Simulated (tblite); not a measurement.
# GFN2-xTB run of C2H8OSi2 (SMILES O[SiH2]/C=C/[SiH3])

Wanted: a geometry optimisation of C2H8OSi2. 

Program for the calculation: tblite 0.8.0.

19 further runs of the same task are left out: 19 set aside as unsound or not needed.

## (1) The structure to begin with

C2H8OSi2: 13 atoms, total charge 0, spin state singlet. As SMILES, `O[SiH2]/C=C/[SiH3]`. The coordinates come from a PBE0-D4/def2-TZVP relaxation. This is one conformer, not always the lowest. The run starts from this shape.

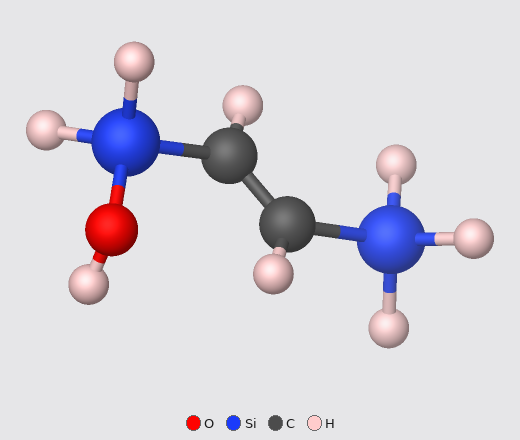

The structure, seen from a chosen angle (oxygen red, silicon blue, carbon dark grey, hydrogen pink).

## (2) A geometry optimisation at GFN2-xTB

The input, geom.xyz:

```xyz
13
start geometry
O     -2.380500    -0.692500     1.154200
Si    -2.093800     0.307500    -0.124100
C     -0.271400     0.427300    -0.486200
C      0.664600    -0.138000     0.284300
Si     2.492400    -0.035200    -0.060000
H     -2.322400    -1.635900     0.999700
H     -2.639000     1.632500     0.260100
H     -2.794500    -0.173200    -1.349500
H      0.047200     0.982800    -1.370800
H      0.334900    -0.684700     1.169700
H      3.072800    -1.396200    -0.224100
H      3.204700     0.624400     1.068000
H      2.705400     0.746400    -1.306500
```

The input, job.py:

```python
"""GFN2-xTB geometry optimisation"""
import json
import numpy as np
from tblite.interface import Calculator
from tblite.interface import symbols_to_numbers
from scipy.optimize import minimize

symbols = list(map(str, np.loadtxt("geom.xyz", skiprows=2, usecols=0, dtype=str, ndmin=1)))
numbers = np.array(symbols_to_numbers(symbols))
positions = np.loadtxt("geom.xyz", skiprows=2, usecols=(1, 2, 3), ndmin=2) / 0.52917721

tb = Calculator("GFN2-xTB", numbers, positions, charge=0, uhf=0)
tb.set("verbosity", 0)
tb.set("accuracy", 0.01)
last, frames, energies, grads = [None], [], [], []

def fun(x):
    tb.update(x.reshape(-1, 3))
    last[0] = tb.singlepoint(last[0])
    return float(last[0].get('energy')), last[0].get('gradient').ravel()

def show(x):
    e, g = fun(x)
    frames.append(x.reshape(-1, 3).tolist())
    energies.append(e)
    grads.append(g.reshape(-1, 3).tolist())
    print(f"{len(energies) - 1:4d} {e:16.9f} {np.abs(g).max():12.3e} {np.linalg.norm(g):12.3e}")

print("step      energy/Eh       max grad     grad norm")
show(positions.ravel())
opt = minimize(fun, positions.ravel(), jac=True, method="BFGS", callback=show, options={"gtol": 3e-05, "maxiter": 500})
print("converged:", opt.success, "-", opt.message)
fun(opt.x)
sp = last[0]
final = opt.x.reshape(-1, 3)
print("final geometry (angstrom)")
for s, p in zip(symbols, final * 0.529177210903):
    print(f"{s:<2} {p[0]:12.6f} {p[1]:12.6f} {p[2]:12.6f}")
print(f"Total energy: {sp.get('energy'):.8f} Eh")
eps = np.atleast_2d(sp.get("orbital-energies")) * 27.211386
occ = np.atleast_2d(sp.get("orbital-occupations"))
filled = occ.sum(axis=0) if eps.shape[0] == 1 else occ[0]
homo = np.nonzero(filled > 0.5)[0].max()
print("  MO   occupation   energy/eV")
for i in range(max(0, homo - 4), min(eps.shape[1], homo + 5)):
    print(f"{i + 1:4d} {filled[i]:10.4f} {eps[0, i]:12.4f}")
mu = sp.get("dipole") * 2.541746
print(f"Dipole moment: {np.linalg.norm(mu):.4f} D, components " + " ".join(f"{c:.4f}" for c in mu))
q = sp.get("charges")
print("Charges:", " ".join(f"{s}{i + 1}={c:+.4f}" for i, (s, c) in enumerate(zip(symbols, q))))
out = {k: np.asarray(sp.get(k)).tolist() for k in ("energy", "gradient", "charges", "dipole", "orbital-energies", "orbital-occupations")}
out.update(symbols=symbols, positions=(positions * 0.529177210903).tolist(), final=final.tolist(), frames=frames, step_energies=energies, grads=grads, success=bool(opt.success))
json.dump(out, open("results.json", "w"))
```

Launch:

```
$ python job.py
```

The program printed:

```text
step      energy/Eh       max grad     grad norm
   0    -15.885774721    1.676e-02    3.423e-02
   1    -15.886661386    8.595e-03    2.060e-02
   2    -15.887315336    4.886e-03    1.164e-02
   3    -15.887455646    3.618e-03    9.197e-03
   4    -15.887593547    3.045e-03    7.244e-03
   5    -15.887675333    2.782e-03    7.275e-03
   6    -15.887777783    3.260e-03    7.270e-03
   7    -15.887854090    2.803e-03    6.754e-03
   8    -15.887934765    3.046e-03    6.782e-03
   9    -15.888023157    2.879e-03    7.102e-03
  10    -15.888103182    3.239e-03    5.995e-03
  11    -15.888145713    1.991e-03    3.982e-03
  12    -15.888167074    1.262e-03    3.243e-03
  13    -15.888187125    1.563e-03    3.711e-03
  14    -15.888216354    1.966e-03    4.568e-03
  15    -15.888249749    2.246e-03    4.484e-03
[... 57 lines of this table left out ...]
  73    -15.888452395    4.127e-05    9.352e-05
  74    -15.888452408    4.215e-05    9.211e-05
  75    -15.888452429    4.357e-05    1.095e-04
  76    -15.888452463    6.650e-05    1.405e-04
  77    -15.888452519    9.419e-05    1.726e-04
  78    -15.888452589    9.871e-05    1.764e-04
  79    -15.888452627    6.477e-05    1.316e-04
  80    -15.888452653    2.915e-05    9.331e-05
converged: True - Optimization terminated successfully.
final geometry (angstrom)
O     -2.466079    -0.677067     1.082773
Si    -2.138286     0.321698    -0.160010
C     -0.286082     0.419453    -0.501134
C      0.663803    -0.138135     0.248982
Si     2.515984    -0.039273    -0.061643
H     -2.147535    -1.575131     1.100496
H     -2.675893     1.581281     0.337080
H     -2.803709    -0.148556    -1.381004
H      0.024012     0.983877    -1.373004
H      0.350834    -0.696118     1.127226
H      3.047037    -1.399766    -0.204716
H      3.164579     0.607671     1.082932
H      2.771738     0.725265    -1.283177
Total energy: -15.88845265 Eh
  MO   occupation   energy/eV
  11     2.0000     -11.6985
  12     2.0000     -11.4795
  13     2.0000     -11.4095
  14     2.0000     -10.8442
  15     2.0000     -10.1509
  16     0.0000      -6.6104
  17     0.0000      -4.7963
  18     0.0000      -4.5457
  19     0.0000      -4.3143
Dipole moment: 1.2499 D, components 0.4884 -1.0726 -0.4163
Charges: O1=-0.4797 Si2=+0.5032 C3=-0.1385 C4=-0.1342 Si5=+0.4383 H6=+0.2966 H7=-0.0806 H8=-0.1003 H9=+0.0079 H10=+0.0101 H11=-0.1083 H12=-0.1059 H13=-0.1085
```

Run time: 4.2 s. Hardware: 1 thread of Intel Xeon at 2.50GHz (Skylake/Cascade Lake), shared host; peak memory 0.08 GiB.

The path in brief:

| step | energy from the first frame kept (eV) | largest force (eV/Å) |
| --- | --- | --- |
| 0 | 0.0000 | 0.8788 |
| 4 | -0.0495 | 0.1726 |
| 8 | -0.0588 | 0.1840 |
| 12 | -0.0651 | 0.0747 |
| 16 | -0.0680 | 0.0774 |
| 20 | -0.0700 | 0.1044 |
| 24 | -0.0709 | 0.0339 |
| 28 | -0.0712 | 0.0272 |
| 32 | -0.0714 | 0.0243 |
| 36 | -0.0718 | 0.0274 |
| 40 | -0.0722 | 0.0352 |
| 44 | -0.0724 | 0.0186 |
| 48 | -0.0726 | 0.0235 |
| 52 | -0.0727 | 0.0178 |
| 56 | -0.0727 | 0.0066 |
| 60 | -0.0728 | 0.0127 |
| 64 | -0.0728 | 0.0112 |
| 68 | -0.0728 | 0.0087 |
| 72 | -0.0729 | 0.0041 |
| 76 | -0.0729 | 0.0035 |
| 80 | -0.0729 | 0.0022 |

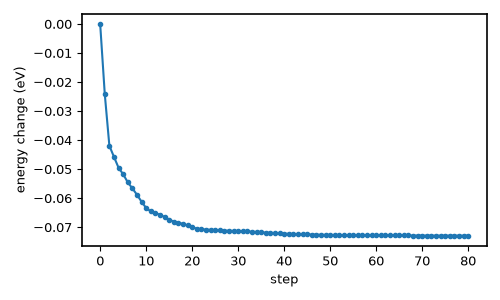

Energy along the run.

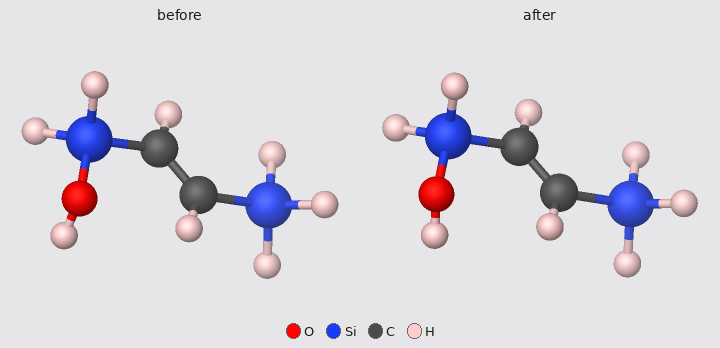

Before and after, at one scale.

After the run. Bond lengths: O1–Si2 1.628 Å, Si2–C3 1.886 Å, C3–C4 1.333 Å, C4–Si5 1.881 Å, O1–H6 0.953 Å, Si2–H7 1.457 Å, Si2–H8 1.468 Å, C3–H9 1.084 Å, C4–H10 1.087 Å, Si5–H11 1.467 Å, Si5–H12 1.466 Å, Si5–H13 1.464 Å. Some angles: O1–Si2–C3 111.6°, Si2–C3–C4 125.2°, C3–C4–Si5 125.9°, O1–Si2–H7 101.3°, O1–Si2–H8 110.3°, C3–Si2–H7 112.3°, C3–Si2–H8 108.1°, Si2–O1–H6 121.7°, Si2–C3–H9 117.0°, C4–C3–H9 117.8°.

## (3) Outcome

Level: GFN2-xTB.

| quantity | value |
| --- | --- |
| total energy at the end | -15.88845 Eh |
| dipole moment | 1.25 D |
| HOMO energy | -10.15 eV |
| LUMO energy | -6.61 eV |
| HOMO–LUMO gap | 3.54 eV |

**Reading.** At the final geometry: Bond lengths: O1–Si2 1.628 Å, Si2–C3 1.886 Å, C3–C4 1.333 Å, C4–Si5 1.881 Å, O1–H6 0.953 Å, Si2–H7 1.457 Å, Si2–H8 1.468 Å, C3–H9 1.084 Å, C4–H10 1.087 Å, Si5–H11 1.467 Å, Si5–H12 1.466 Å, Si5–H13 1.464 Å. Some angles: O1–Si2–C3 111.6°, Si2–C3–C4 125.2°, C3–C4–Si5 125.9°, O1–Si2–H7 101.3°, O1–Si2–H8 110.3°, C3–Si2–H7 112.3°, C3–Si2–H8 108.1°, Si2–O1–H6 121.7°, Si2–C3–H9 117.0°, C4–C3–H9 117.8°. The optimisation took 80 steps and changed the energy by -0.073 eV. Mulliken charges run from -0.48 on O1 to +0.50 on Si2.
